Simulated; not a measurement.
Geometry relaxation, with input and output: ZrNH$_{4}$Cl$_{3}$O (part 1 of 2)

System: ZrNH$_{4}$Cl$_{3}$O.
Method: RKS B3LYP-D4/def2-SVP.

The input holds or restrains some coordinates. It belongs to a series of runs on one base structure; here: pulled along the bonds that form and break, towards end B.

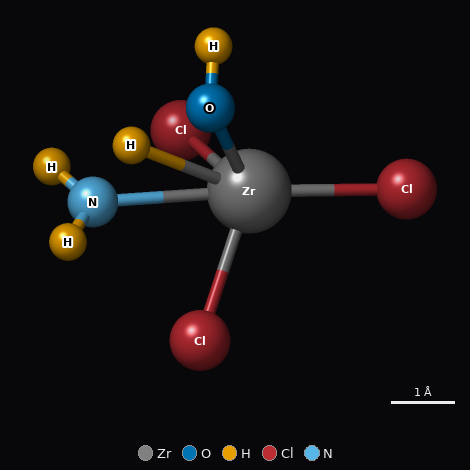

Fig. 1: The structure as given in the input (ball-and-stick view, seen at a tilt). Sticks mark near contacts.

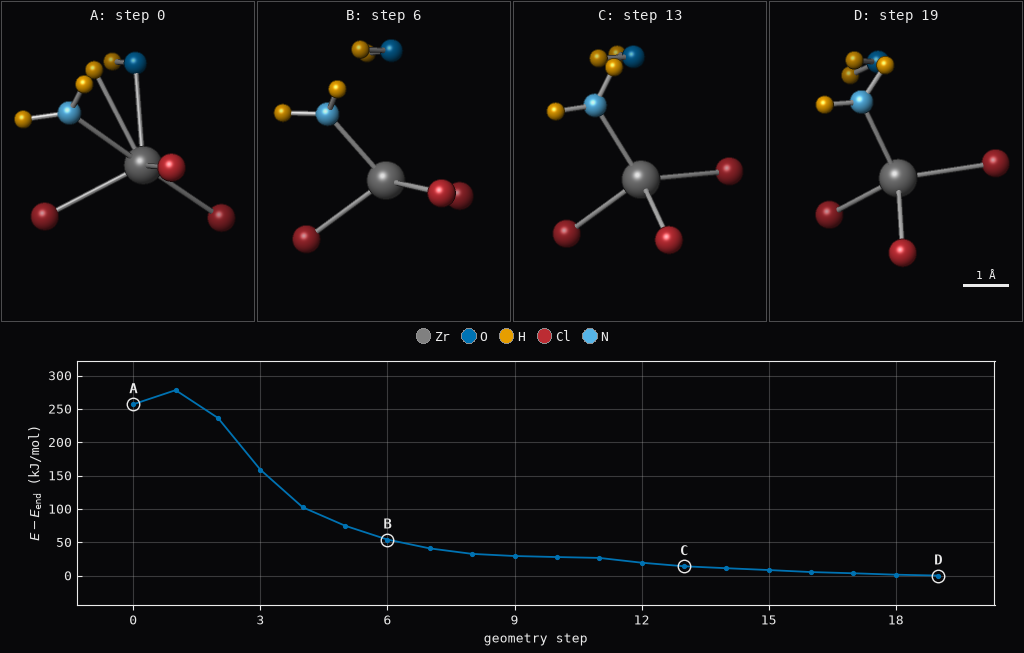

Fig. 2: Frames of the restrained relaxation (ball-and-stick view, seen at a tilt) above the curves, on which the letters mark them (the first geometry is step 0 here and step 1 in the log).

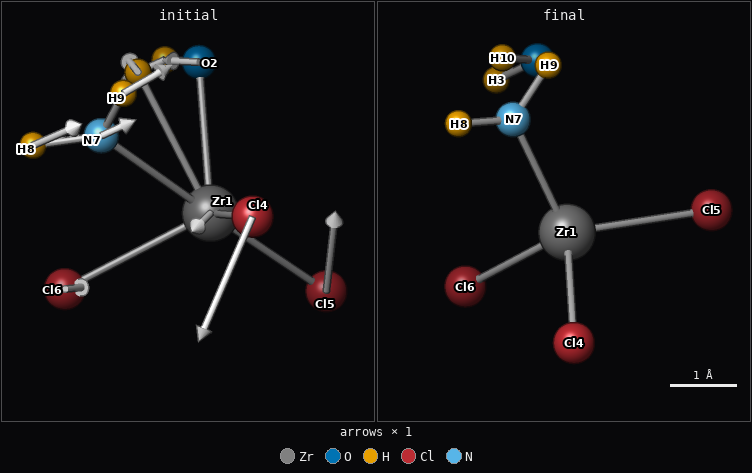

Fig. 3: Before (left) and after (right) the restrained relaxation, at one scale (ball-and-stick view, seen at a tilt). The white arrows give the displacements, at true length. The energy falls by 256.8 kJ/mol in 19 geometry steps. Largest force component: 3.4 eV/Å at the start, 1.6 eV/Å at the end. The atom that moves furthest after the best rigid fit is Cl4 (2.10 Å). Largest moves by element: Cl 2.10 Å, H 1.21 Å, O 0.77 Å, Zr 0.75 Å, N 0.62 Å. Among the contacts that change: Zr1–O2 2.420 → 3.256 Å, Zr1–H10 2.448 → 3.024 Å, O2–H10 1.487 → 0.987 Å, Zr1–N7 2.510 → 2.147 Å. New bonds form: O2–H10 (1.49 → 0.99 Å). Bonds break: Zr1–O2 (2.42 → 3.26 Å). Among the angles that change: Cl5–Zr1–N7 176.6° → 113.0°, Cl4–Zr1–N7 67.2° → 105.6°, Cl6–Zr1–N7 72.8° → 109.7°. (Atoms are counted from 1 in the order of the input.)

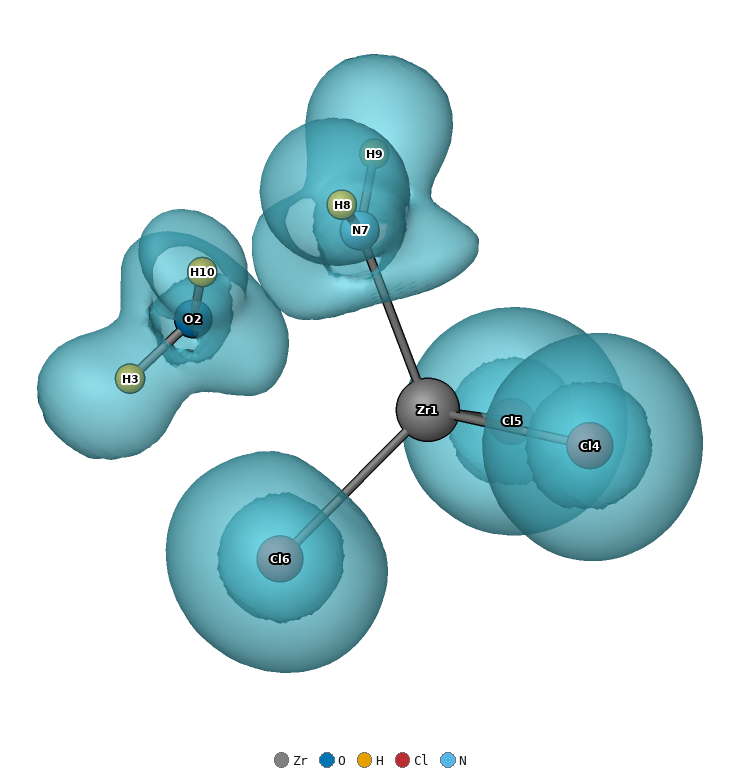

Fig. 4: Isosurface of the ELF at 0.75 (cyan), seen at a tilt. Core shells and regions of very low density are left out. Profiles from the grid: Zr1···O2 (3.26 Å): the ELF is only about 0 between them. Zr–N (2.15 Å): the ELF peaks at about 0.90 in the valence shell of N, 0.6 Å from its nucleus, and is about 0.30 at the midpoint.

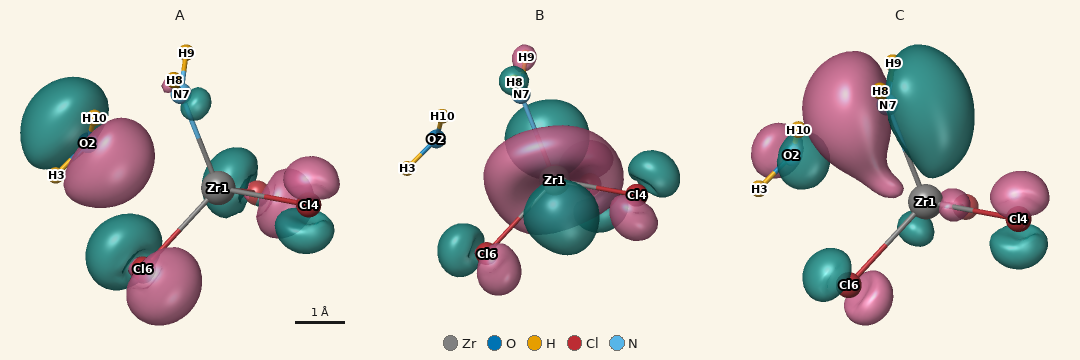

Fig. 5: Three frontier orbitals at ±0.1 Å⁻³ᐟ² (teal and pink are the two phases). A is the HOMO−1 (−8.62 eV). C is the HOMO (−7.65 eV). B is the LUMO (−2.44 eV). It lies mainly on Zr1 (70 %). The HOMO–LUMO gap is 5.21 eV between the orbital energies.

The input that produced these results follows, with the program's output.

## Input file
```yaml
crystal:
  periodic: [false, false, false]
  atoms:
    - { symbol: Zr, position_ang: [0.0, 0.0, 0.0] }
    - { symbol: O, position_ang: [0.0, 0.0, 2.42] }
    - { symbol: H, position_ang: [-0.9095, -0.2814, 2.7571] }
    - { symbol: Cl, position_ang: [2.3764, 0.0, -0.8392] }
    - { symbol: Cl, position_ang: [-1.1869, 2.0563, -0.8392] }
    - { symbol: Cl, position_ang: [-1.1869, -2.0563, -0.8392] }
    - { symbol: "N", position_ang: [1.31, -1.9893, 0.7915] }
    - { symbol: H, position_ang: [0.8709, -2.954, 0.7746] }
    - { symbol: H, position_ang: [2.3024, -1.8649, 1.1426] }
    - { symbol: H, position_ang: [0.7831, -1.1892, 1.9914] }
basis:
  gaussian: { orbitals: def2-SVP }
hamiltonian:
  xc: b3lyp
  dispersion: d4
relax:
  f_tol: 0.15
  max_steps: 25
  restrain:
    - { distance: [0, 6], at: 2.21, k: 30.0 }
    - { distance: [9, 1], at: 1.01, k: 30.0 }
    - { distance: [0, 1], at: 3.27, k: 30.0 }
    - { distance: [9, 6], at: 2.26, k: 30.0 }
output:
  orbitals: {}
```

Launch command:
```bash
dft run input.yaml --threads 4 --pin off --max-ram 5120MiB --backend cpu --events-out ev --progress --plain --runs-dir out
```

## Log
```
The last accepted step is kept in [file] (removed where the run ends without a failure and the disk answers)
Engine: dft, aarch64-unknown-linux-gnu
Functional definition: B3LYP
  parameter a0 = 0.2
  parameter ax = 0.72
  parameter ac = 0.81
  exchange = (1 - a0 - ax)*slater_x + ax*b88_x + a0*exact_x
  correlation = (1 - ac)*vwn_rpa_c + ac*lyp_c
1383 factors; integrals over basis functions are off by at most 2.9e-4 eV
mean field evaluation 1: about -42430.7662 eV, gradient 7.4e1 eV
mean field evaluation 2: about -42178.4361 eV, gradient 2.9e2 eV
mean field evaluation 4: about -42440.7545 eV, gradient 3.0e1 eV
mean field evaluation 8: about -42442.9116 eV, gradient 2.9e-1 eV
mean field evaluation 16: about -42442.9537 eV, gradient 1.4e-4 eV
mean field -42442.95371439 eV, -1559.7497801367 hartree, gradient 3.4e-5 eV, S^2 0.000000; 0 other end points of the search recorded, 0 dependent functions left out
the calculation of the forces begins
reference -42442.95407902 eV, -1559.7497935365 hartree; 41, 41 occupied and 92, 92 virtual orbitals, 1383 factors
relax step   1: F+E_penalty+E_count = -42443.45881220 eV  Δ(F+E_penalty+E_count) = +0.000e0 eV  max|allowed force component| = 3.399e0 eV/Å  E_restraint = 23.47495114 eV  max|allowed force component, restraints' pulls added| = 2.186e1 eV/Å  Δτ_max = 0.0000 Å  (31 SCF iters, accepted)
  distance Zr 0 - N 6 = 2.5100 Å
  distance H 9 - O 1 = 1.4870 Å
  distance Zr 0 - O 1 = 2.4200 Å
  distance H 9 - N 6 = 1.5354 Å
these checks for a lower state are left out or cut short: starts, cluster_reference, orbital_swaps, neighbouring_geometries, increment
1383 factors; integrals over basis functions are off by at most 3.0e-4 eV
mean field -42442.74459469 eV, -1559.7420951293 hartree, gradient 2.6e-5 eV, S^2 0.000000; 0 other end points of the search recorded, 0 dependent functions left out
[... from here on the field's lines of each further geometry are left out, up to the last ...]
relax step   2: F+E_penalty+E_count = -42443.23941430 eV  Δ(F+E_penalty+E_count) = +2.194e-1 eV  max|allowed force component| = 2.785e0 eV/Å  E_restraint = 9.53998262 eV  max|allowed force component, restraints' pulls added| = 1.460e1 eV/Å  Δτ_max = 0.1944 Å  (40 SCF iters, accepted)
relax step   3: F+E_penalty+E_count = -42443.67167212 eV  Δ(F+E_penalty+E_count) = -4.323e-1 eV  max|allowed force component| = 2.254e0 eV/Å  E_restraint = 2.56236496 eV  max|allowed force component, restraints' pulls added| = 6.923e0 eV/Å  Δτ_max = 0.1948 Å  (40 SCF iters, accepted)
relax step   4: F+E_penalty+E_count = -42444.47544859 eV  Δ(F+E_penalty+E_count) = -8.038e-1 eV  max|allowed force component| = 1.499e0 eV/Å  E_restraint = 0.17976340 eV  max|allowed force component, restraints' pulls added| = 2.744e0 eV/Å  Δτ_max = 0.1941 Å  (40 SCF iters, accepted)
relax step   5: F+E_penalty+E_count = -42445.05994784 eV  Δ(F+E_penalty+E_count) = -5.845e-1 eV  max|allowed force component| = 1.496e0 eV/Å  E_restraint = 0.05385131 eV  max|allowed force component, restraints' pulls added| = 6.135e-1 eV/Å  Δτ_max = 0.1948 Å  (34 SCF iters, accepted)
relax step   6: F+E_penalty+E_count = -42445.34636113 eV  Δ(F+E_penalty+E_count) = -2.864e-1 eV  max|allowed force component| = 1.478e0 eV/Å  E_restraint = 0.04268506 eV  max|allowed force component, restraints' pulls added| = 1.145e0 eV/Å  Δτ_max = 0.1949 Å  (33 SCF iters, accepted)
relax step   7: F+E_penalty+E_count = -42445.56171167 eV  Δ(F+E_penalty+E_count) = -2.154e-1 eV  max|allowed force component| = 1.349e0 eV/Å  E_restraint = 0.05321775 eV  max|allowed force component, restraints' pulls added| = 7.990e-1 eV/Å  Δτ_max = 0.1970 Å  (33 SCF iters, accepted)
relax step   8: F+E_penalty+E_count = -42445.69871820 eV  Δ(F+E_penalty+E_count) = -1.370e-1 eV  max|allowed force component| = 1.251e0 eV/Å  E_restraint = 0.05584621 eV  max|allowed force component, restraints' pulls added| = 3.926e-1 eV/Å  Δτ_max = 0.2000 Å  (33 SCF iters, accepted)
relax step   9: F+E_penalty+E_count = -42445.78400633 eV  Δ(F+E_penalty+E_count) = -8.529e-2 eV  max|allowed force component| = 1.220e0 eV/Å  E_restraint = 0.05790837 eV  max|allowed force component, restraints' pulls added| = 2.629e-1 eV/Å  Δτ_max = 0.2000 Å  (32 SCF iters, accepted)
relax step  10: F+E_penalty+E_count = -42445.81715980 eV  Δ(F+E_penalty+E_count) = -3.315e-2 eV  max|allowed force component| = 1.295e0 eV/Å  E_restraint = 0.05751101 eV  max|allowed force component, restraints' pulls added| = 8.351e-2 eV/Å  Δτ_max = 0.2000 Å  (32 SCF iters, accepted)
relax step  11: F+E_penalty+E_count = -42445.83309814 eV  Δ(F+E_penalty+E_count) = -1.594e-2 eV  max|allowed force component| = 1.264e0 eV/Å  E_restraint = 0.05491062 eV  max|allowed force component, restraints' pulls added| = 6.281e-1 eV/Å  Δτ_max = 0.1983 Å  (31 SCF iters, accepted)
relax step  12: F+E_penalty+E_count = -42445.84656854 eV  Δ(F+E_penalty+E_count) = -1.347e-2 eV  max|allowed force component| = 1.264e0 eV/Å  E_restraint = 0.05495638 eV  max|allowed force component, restraints' pulls added| = 1.104e0 eV/Å  Δτ_max = 0.1951 Å  (32 SCF iters, accepted)
relax step  13: F+E_penalty+E_count = -42445.92105097 eV  Δ(F+E_penalty+E_count) = -7.448e-2 eV  max|allowed force component| = 1.408e0 eV/Å  E_restraint = 0.05929770 eV  max|allowed force component, restraints' pulls added| = 5.358e-1 eV/Å  Δτ_max = 0.2000 Å  (32 SCF iters, accepted)
relax step  14: F+E_penalty+E_count = -42445.97644916 eV  Δ(F+E_penalty+E_count) = -5.540e-2 eV  max|allowed force component| = 1.282e0 eV/Å  E_restraint = 0.06305577 eV  max|allowed force component, restraints' pulls added| = 3.093e-1 eV/Å  Δτ_max = 0.1948 Å  (32 SCF iters, accepted)
relax step  15: F+E_penalty+E_count = -42446.00660490 eV  Δ(F+E_penalty+E_count) = -3.016e-2 eV  max|allowed force component| = 1.559e0 eV/Å  E_restraint = 0.05765213 eV  max|allowed force component, restraints' pulls added| = 7.129e-1 eV/Å  Δτ_max = 0.1978 Å  (31 SCF iters, accepted)
relax step  16: F+E_penalty+E_count = -42446.03507741 eV  Δ(F+E_penalty+E_count) = -2.847e-2 eV  max|allowed force component| = 1.390e0 eV/Å  E_restraint = 0.05830806 eV  max|allowed force component, restraints' pulls added| = 1.186e0 eV/Å  Δτ_max = 0.1971 Å  (32 SCF iters, accepted)
relax step  17: F+E_penalty+E_count = -42446.06654151 eV  Δ(F+E_penalty+E_count) = -3.146e-2 eV  max|allowed force component| = 1.472e0 eV/Å  E_restraint = 0.06316056 eV  max|allowed force component, restraints' pulls added| = 1.105e0 eV/Å  Δτ_max = 0.1699 Å  (32 SCF iters, accepted)
relax step  18: F+E_penalty+E_count = -42446.08534242 eV  Δ(F+E_penalty+E_count) = -1.880e-2 eV  max|allowed force component| = 1.435e0 eV/Å  E_restraint = 0.06559123 eV  max|allowed force component, restraints' pulls added| = 9.240e-1 eV/Å  Δτ_max = 0.1351 Å  (32 SCF iters, accepted)
relax step  19: F+E_penalty+E_count = -42446.10736302 eV  Δ(F+E_penalty+E_count) = -2.202e-2 eV  max|allowed force component| = 1.520e0 eV/Å  E_restraint = 0.06772773 eV  max|allowed force component, restraints' pulls added| = 4.517e-1 eV/Å  Δτ_max = 0.0819 Å  (31 SCF iters, accepted)
the calculation of the forces begins
reference -42445.63745916 eV, -1559.8484059378 hartree; 41, 41 occupied and 92, 92 virtual orbitals, 1384 factors
relax step  20: F+E_penalty+E_count = -42446.12085363 eV  Δ(F+E_penalty+E_count) = -1.349e-2 eV  max|allowed force component| = 1.580e0 eV/Å  E_restraint = 0.06962520 eV  max|allowed force component, restraints' pulls added| = 1.083e-1 eV/Å  Δτ_max = 0.0882 Å  (31 SCF iters, accepted)
  distance Zr 0 - N 6 = 2.1472 Å
  distance H 9 - O 1 = 0.9874 Å
  distance Zr 0 - O 1 = 3.2562 Å
  distance H 9 - N 6 = 2.2586 Å
1384 factors; integrals over basis functions are off by at most 8.3e-4 eV
mean field evaluation 160: about -42441.8415 eV, gradient 3.6e1 eV
mean field -42445.63709079 eV, -1559.8483924005 hartree, gradient 1.8e-5 eV, S^2 0.000000; 1 other end points of the search recorded, 0 dependent functions left out
the calculation of the forces begins
reference -42445.63745916 eV, -1559.8484059378 hartree; 41, 41 occupied and 92, 92 virtual orbitals, 1384 factors
Total energy: -42446.12122200 eV, -1559.8661838942 hartree
Atom 0 at     0.468651    -0.394126    -0.428722 Å, force     0.924566    -0.936688     1.579873 eV/Å
Atom 1 at    -0.651597    -0.434291     2.628452 Å, force     0.515561    -0.491209    -0.508802 eV/Å
Atom 2 at    -1.536682    -0.818379     2.548717 Å, force     0.015208    -0.011301    -0.014581 eV/Å
Atom 3 at     1.519217    -0.667028    -2.509838 Å, force    -0.012003    -0.001935     0.019411 eV/Å
Atom 4 at     0.540851     1.899503     0.057417 Å, force     0.006448    -0.053535    -0.023838 eV/Å
Atom 5 at    -1.666151    -1.351757    -0.727137 Å, force    -0.045710    -0.014563     0.018393 eV/Å
Atom 6 at     1.607192    -1.579754     0.952789 Å, force    -1.040012     1.051771    -1.179544 eV/Å
Atom 7 at     1.877699    -2.540924     0.741921 Å, force     0.020738    -0.011896     0.018267 eV/Å
Atom 8 at     2.246007    -1.200597     1.653682 Å, force    -0.016975    -0.003163    -0.024167 eV/Å
Atom 9 at    -0.045688    -1.191448     2.442320 Å, force    -0.367821     0.472519     0.114989 eV/Å
Dipole moment:     0.181313    -0.516978     0.355272 e Å
```

## Trajectory as extended XYZ (Å, eV, eV/Å), 20 frames, from step=1 to step=20
```
10
Properties=species:S:1:pos:R:3:forces:R:3 step=1 energy=-42443.45881
Zr    0.0000    0.0000    0.0000    1.7607  -2.2691   0.7975
O     0.0000    0.0000    2.4200   -0.9707  -1.0833  -2.5938
H    -0.9095   -0.2814    2.7571    1.5293   0.3910  -0.4398
Cl    2.3764    0.0000   -0.8392   -1.7232   1.1620   0.0583
Cl   -1.1869    2.0563   -0.8392    0.8675  -1.5600   0.6829
Cl   -1.1869   -2.0563   -0.8392    0.3151   1.8956   0.4189
N     1.3100   -1.9893    0.7915   -1.5427   2.2836   3.3990
H     0.8709   -2.9540    0.7746    1.0878   1.2976   0.4083
H     2.3024   -1.8649    1.1426   -1.2776  -0.9690  -0.9937
H     0.7831   -1.1892    1.9914   -0.0462  -1.1484  -1.7376
```

Timing: the B3LYP-D4/def2-SVP relaxation behind this (10 atoms in its input) took 68 s on 4 threads of Arm Neoverse V1, with a peak memory of 0.39 GiB. The host was shared, and the program was a development build.
